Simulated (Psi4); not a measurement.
**U-wB97M-V/def2-SVP run of SiCNCl2 (SMILES N#C[Si](Cl)Cl)**

Aim: the vertical doublet–quartet gap of SiCNCl2 at U-wB97M-V/def2-SVP, from 2 runs. Input form: a Python script.

Program for the calculation: Psi4 1.11.

4 further runs of the same task are left out: 3 that didn't finish, 1 set aside as unsound or not needed. Runs told in other sessions of the task aren't counted.

### 1 The system as given

The species is SiCNCl2 (5 atoms), meant as a doublet with charge 0. As SMILES, `N#C[Si](Cl)Cl`. The shape is that of a PBE0-D4/def2-TZVP optimisation.

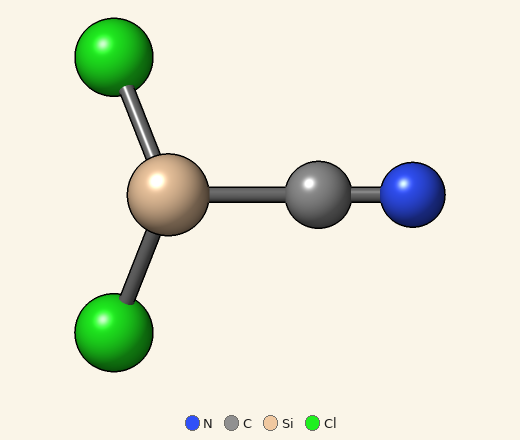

Viewed from a chosen angle; nitrogen blue, carbon grey, silicon light orange, chlorine green.

### 2 A single-point energy at U-wB97M-V/def2-SVP

Contents of calc.py:

```python
import psi4

psi4.set_memory('2200 MB')
psi4.set_num_threads(1)
psi4.core.set_output_file('psi4.out', False)

mol = psi4.geometry("""
0 2
N      1.201600    -1.321300     1.493500
C      0.679800    -0.711000     0.665600
Si    -0.019800     0.182100    -0.779800
Cl    -1.952900    -0.397300    -0.997900
Cl     0.141100     2.173800    -0.422800
symmetry c1
no_reorient
no_com
""")

options = {'reference': 'uks', 'puream': True, 'e_convergence': 1e-09, 'd_convergence': 1e-08, 'scf_type': 'pk', 'dft_radial_points': 99, 'dft_spherical_points': 590, 'maxiter': 100}
psi4.set_options(options)

e_tot = psi4.energy('wb97m-v/def2-SVP')
print(f'wb97m-v/def2-SVP energy: {e_tot:.10f} Eh')
```

The run is started by

```
python calc.py
```

psi4.out:

```text
[...]
  Running in c1 symmetry.
[...]
  Nuclear repulsion =  295.386725315522369
[...]
  Multiplicity = 2
[...]
  Nalpha       = 31
  Nbeta        = 30
[...]
    Number of basis functions: 82
[...]
   @UKS iter   1: -1302.10324795853444   -4.72080e-01   5.94443e-03 ADIIS/DIIS
[...]
   @UKS iter  16: -1302.25671937951688   -5.45697e-12   5.65381e-09 DIIS
[...]
   @S^2 Observed:                7.517111455E-01
[...]
    Orbital Energies [Eh]
    ---------------------
    Alpha Occupied:
       1A   -101.874546     2A   -101.874487     3A    -66.515439
       4A    -14.549298     5A    -10.401661     6A     -9.676699
       7A     -9.676683     8A     -7.386859     9A     -7.386854
      10A     -7.380814    11A     -7.380808    12A     -7.380032
      13A     -7.380030    14A     -5.557077    15A     -3.877050
      16A     -3.874814    17A     -3.873501    18A     -1.043358
      19A     -1.000315    20A     -0.973954    21A     -0.723379
      22A     -0.586870    23A     -0.545949    24A     -0.510710
      25A     -0.496472    26A     -0.480477    27A     -0.477582
      28A     -0.458414    29A     -0.457119    30A     -0.445384
      31A     -0.334487
[...]
  @UKS Final Energy: -1302.25671937951688
   => Energetics <=
    Nuclear Repulsion Energy =            295.3867253155223693
    One-Electron Energy =               -2383.7021384764479990
    Two-Electron Energy =                 854.3277672126638436
    DFT Exchange-Correlation Energy =     -68.5196775981391397
    Empirical Dispersion Energy =           0.0000000000000000
    VV10 Nonlocal Energy =                  0.2506041668842016
    Total Energy =                      -1302.2567193795171079
  UHF NO Occupations:
  HONO-2 :   29  A 1.9998159
  HONO-1 :   30  A 1.9995208
[...]
 Multipole Moments:
 ------------------------------------------------------------------------------------
     Multipole            Electronic (a.u.)      Nuclear  (a.u.)        Total (a.u.)
 ------------------------------------------------------------------------------------
 L = 1.  Multiply by 2.5417464519 to convert [e a0] to [Debye]
 Dipole X            :         34.8657750          -35.1258513           -0.2600763
 Dipole Y            :        -35.9479955           36.3485041            0.4005086
 Dipole Z            :         38.1245919          -38.9680424           -0.8434505
 Magnitude           :                                                    0.9692552
[...]
```

On the terminal:

```text
wb97m-v/def2-SVP energy: -1302.2567193795 Eh
```

Run time: 54 s. Hardware: 1 thread of Intel Xeon 6975P-C (Granite Rapids), shared host; peak memory 1.5 GiB.

### 3 The quartet at the same level

Contents of ccl2nsi.py:

```python
import psi4

psi4.set_memory(2200000000)
psi4.set_num_threads(1)
psi4.set_output_file('psi4.out', False)

geom = psi4.geometry("""
0 4
N      2.27069491    -2.49689513     2.82230597
C      1.28463582    -1.34359527     1.25780171
Si    -0.03741658     0.34411913    -1.47360843
Cl    -3.69044615    -0.75078819    -1.88575770
Cl     0.26664036     4.10788665    -0.79897621
units au
symmetry c1
no_reorient
no_com
""")

psi4.set_options({
    'reference': 'uks',
    'puream': True,
    'e_convergence': 1e-09,
    'd_convergence': 1e-08,
    'scf_type': 'pk',
    'dft_radial_points': 99,
    'dft_spherical_points': 590,
    'maxiter': 100,
})

energy_value, wavefunction = psi4.energy('wb97m-v/def2-SVP', molecule=geom, return_wfn=True)
print(f'wb97m-v/def2-SVP energy: {energy_value:.10f} Eh')
```

The run is started by

```
python ccl2nsi.py
```

psi4.out:

```text
[...]
  Running in c1 symmetry.
[...]
  Nuclear repulsion =  295.386725426403871
[...]
  Multiplicity = 4
[...]
  Nalpha       = 32
  Nbeta        = 29
[...]
    Number of basis functions: 82
[...]
   @UKS iter   1: -1301.54232616669697    8.88419e-02   9.08783e-03 DIIS/ADIIS
[...]
   @UKS iter  18: -1302.02793385175437   -4.54747e-12   5.44775e-09 DIIS
[...]
   @S^2 Observed:                3.755061383E+00
[...]
    Orbital Energies [Eh]
    ---------------------
    Alpha Occupied:
       1A   -101.861346     2A   -101.861287     3A    -66.500490
       4A    -14.576892     5A    -10.441827     6A     -9.663734
       7A     -9.663719     8A     -7.373873     9A     -7.373868
      10A     -7.367945    11A     -7.367937    12A     -7.367293
      13A     -7.367289    14A     -5.540579    15A     -3.861042
      16A     -3.858182    17A     -3.857093    18A     -1.120365
      19A     -0.989326    20A     -0.962657    21A     -0.730385
      22A     -0.589220    23A     -0.581350    24A     -0.537145
      25A     -0.530079    26A     -0.527626    27A     -0.484808
      28A     -0.459645    29A     -0.453288    30A     -0.438322
      31A     -0.327749    32A     -0.238217
[...]
  @UKS Final Energy: -1302.02793385175437
   => Energetics <=
    Nuclear Repulsion Energy =            295.3867254264038706
    One-Electron Energy =               -2383.6651961622073941
    Two-Electron Energy =                 854.5498207755621252
    DFT Exchange-Correlation Energy =     -68.5497420295470903
    Empirical Dispersion Energy =           0.0000000000000000
    VV10 Nonlocal Energy =                  0.2504581380341632
    Total Energy =                      -1302.0279338517543692
  UHF NO Occupations:
  HONO-2 :   30  A 1.0000000
  HONO-1 :   31  A 1.0000000
[...]
 Multipole Moments:
 ------------------------------------------------------------------------------------
     Multipole            Electronic (a.u.)      Nuclear  (a.u.)        Total (a.u.)
 ------------------------------------------------------------------------------------
 L = 1.  Multiply by 2.5417464519 to convert [e a0] to [Debye]
 Dipole X            :         35.0918560          -35.1258513           -0.0339953
 Dipole Y            :        -36.2202902           36.3485041            0.1282139
 Dipole Z            :         38.5188177          -38.9680424           -0.4492247
 Magnitude           :                                                    0.4683987
[...]
```

The script printed:

```text
wb97m-v/def2-SVP energy: -1302.0279338518 Eh
```

Wall time 62 s (1 thread of Intel Xeon 6975P-C (Granite Rapids), shared host); peak memory 1.5 GiB.

### 4 Outcome

At U-wB97M-V/def2-SVP:

| quantity | value |
| --- | --- |
| doublet: total energy | -1302.25672 Eh |
| doublet: dipole moment | 2.46 D |
| doublet: HOMO energy (highest over α and β) | -9.10 eV |
| doublet: LUMO energy (lowest over α and β) | -2.11 eV |
| doublet: ⟨S²⟩ | 0.752 |
| quartet: total energy | -1302.02793 Eh |
| quartet: dipole moment | 1.19 D |
| quartet: HOMO energy (highest over α and β) | -6.48 eV |
| quartet: LUMO energy (lowest over α and β) | -4.60 eV |
| quartet: ⟨S²⟩ | 3.755 |
| vertical energy of the quartet above the doublet | 6.226 eV |

What this shows: At this shape the quartet lies 6.23 eV (601 kJ/mol) above the doublet.
